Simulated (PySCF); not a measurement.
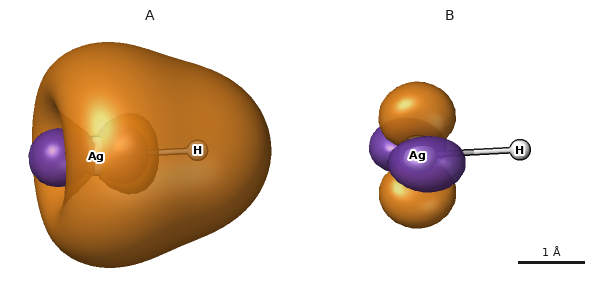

AgH. Two frontier orbitals, each drawn at the value that holds 80 % of its norm (orange and purple are the two phases), in no order; of a degenerate pair one member is drawn.

Core potentials replace the inner electrons of Ag.

The calculation used PBE0/cc-pVDZ(-PP), non-relativistic Hamiltonian with scalar-relativistic core potentials where named, at a bond length of 1.622 Å (PySCF).

**Label each orbital by symmetry, say whether it is occupied, and order them by energy.**

Orbital B: δ, occupied, −9.29 eV; almost wholly on Ag.
Orbital A: σ, occupied, −6.77 eV; mainly on Ag (65 %).
